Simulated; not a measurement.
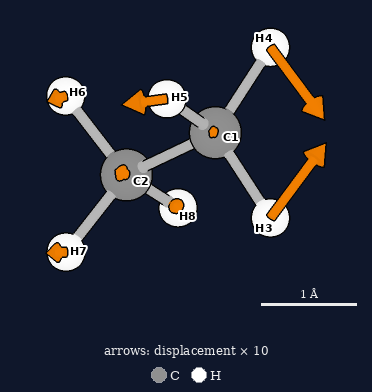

A relaxation of C₂H₆. The starting structure is drawn; orange arrows show the displacements, magnified 10 times. The two geometries are superimposed by the best rigid fit.

The picture is a ball-and-stick view, seen from a free direction.

The calculation used RKS PBE0-D4/def2-TZVP.

Input file:
```yaml
crystal:
  periodic: [false, false, false]
  atoms:
    - {symbol: C, position_ang: [0.202743, -0.424968, -0.288709]}
    - {symbol: C, position_ang: [-0.087198, 0.532931, 0.857267]}
    - {symbol: H, position_ang: [-0.757959, -0.939184, -0.576873]}
    - {symbol: H, position_ang: [0.765875, 0.133961, -1.088955]}
    - {symbol: H, position_ang: [0.869794, -1.247007, -0.025716]}
    - {symbol: H, position_ang: [0.843417, 0.972076, 1.216716]}
    - {symbol: H, position_ang: [-0.552548, -0.006523, 1.682222]}
    - {symbol: H, position_ang: [-0.753798, 1.341653, 0.558134]}
basis:
  gaussian: {orbitals: def2-TZVP}
hamiltonian: {xc: pbe0, dispersion: d4}
relax: {f_tol: 0.005, max_steps: 200}
```

Command:
```bash
dft run in.yaml --threads 4 --pin off --events-out ev --progress --plain --max-ram 9574MiB
```

Which element moves most?

Answer. Hydrogen: up to 0.10 Å, against 0.02 Å for carbon.

What happened in the run?

Answer. The largest move after the best rigid fit is that of H3, 0.10 Å. Largest moves by element: H 0.10 Å, C 0.02 Å. Near-neighbour distances that change, for instance: C1–H3 1.127 → 1.093 Å. Bond angles that change, for instance: H3–C1–H4 118.1° → 107.5°, H3–C1–H5 103.8° → 107.5°, C2–C1–H3 108.5° → 111.4°. The energy falls by 3.17 kcal/mol in 3 geometry steps. Largest force component: 1.1 eV/Å at the start, 0.0014 eV/Å at the end. Cost: 1.9 s on 4 threads of INTEL XEON PLATINUM 8581C @ 2.10GHz, on a shared host.

Hardware: 4 threads of Intel Xeon Platinum 8581C. The machine was shared with other jobs. The program was a development build.
